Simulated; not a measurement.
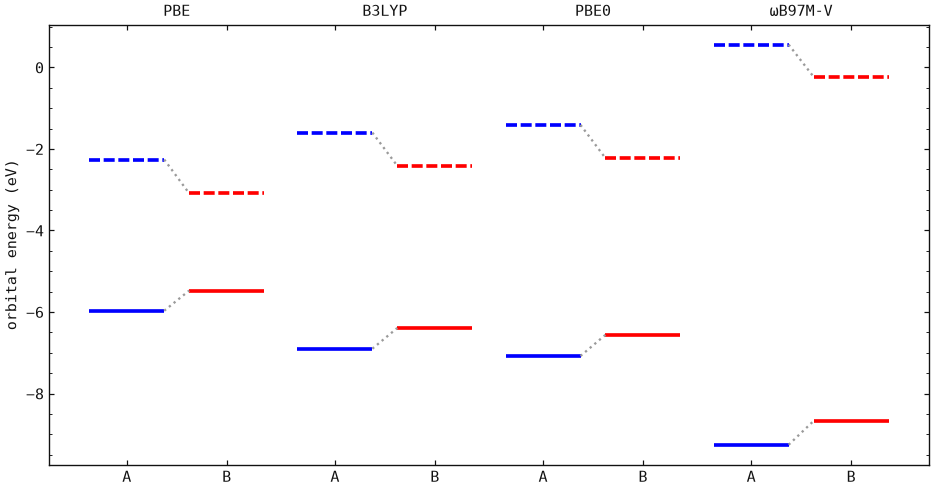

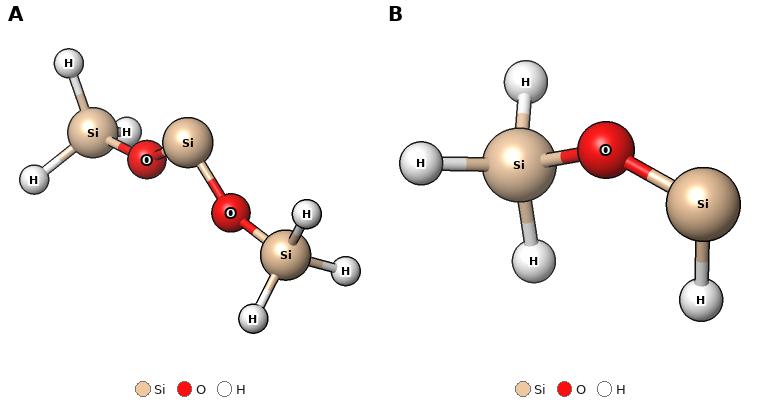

One change: A, Si₃H₆O₂ (SMILES [SiH3]O[Si]O[SiH3]), becomes B, Si₂H₄O (SMILES [SiH]O[SiH3]). SiH₃O (bound through O) on Si is replaced by H. HOMO (solid) and LUMO (dashed) computed in def2-TZVPP at PBE0-D4/def2-TZVP geometries, both minima by their frequencies, gas phase. Empty levels above zero depend strongly on the basis.

### What does the change do to HOMO and LUMO?

PBE: the HOMO rises by 0.50 eV, the LUMO falls by 0.83 eV, and the separation goes from 3.71 to 2.38 eV. B3LYP: the HOMO rises by 0.51 eV, the LUMO falls by 0.82 eV, and the separation goes from 5.30 to 3.98 eV. PBE0: the HOMO rises by 0.52 eV, the LUMO falls by 0.82 eV, and the separation goes from 5.67 to 4.33 eV. ωB97M-V: the HOMO rises by 0.59 eV, the LUMO falls by 0.79 eV, and the separation goes from 9.82 to 8.44 eV.

### Do the functionals agree on the effect?

They agree on the direction for both levels; the HOMO shift lies between 0.50 and 0.59 eV and the LUMO shift between −0.83 and −0.79 eV, while the separations themselves differ by up to 6.1 eV between functionals.

Known limits of this run: one conformer of each flexible molecule.
